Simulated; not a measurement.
# K on Mo(100): the work function

The potential energy of an electron, averaged over planes parallel to the surface, for a clean slab of Mo(100) and one with K on its upper face (PBE). Zero is each slab's Fermi level.

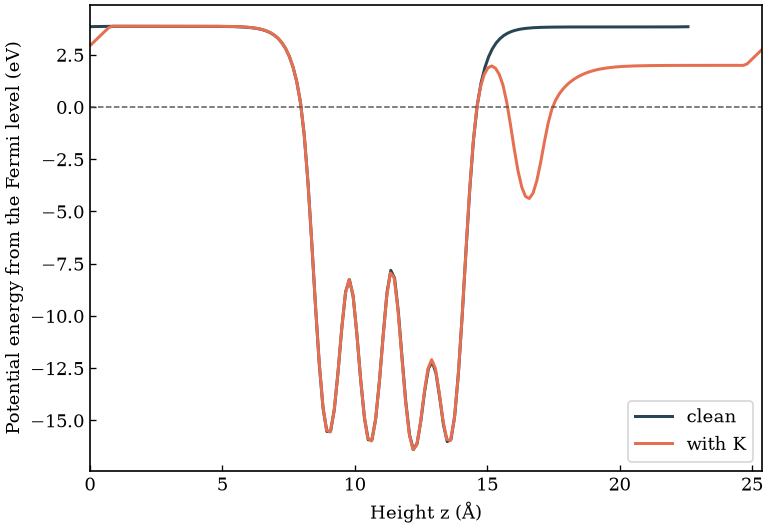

There is one K atom to 19.8 Å² of surface. K lowers the work function of the covered face from 3.83 to 1.99 eV; the bare lower face of the same slab stays at 3.87 eV. A drop means that the layer carries a dipole with its positive end outwards, of 0.20 e Å for each adsorbate. The slopes at the cell's edges are the counter-step of the dipole correction.

Values given without a source come from calculations.

Measured cost of the runs behind these results (PBE, cutoff 420 eV), all on 4 threads of Arm Neoverse V1, shared host:

| run | formula | atoms | k-mesh | wall time |
| --- | --- | --- | --- | --- |
| relaxation of atoms | Mo | 4 | 12×12×1 | 20 s |
| relaxation of atoms and DOS | KMo8 | 18 | 6×6×1 | 2.4 min |
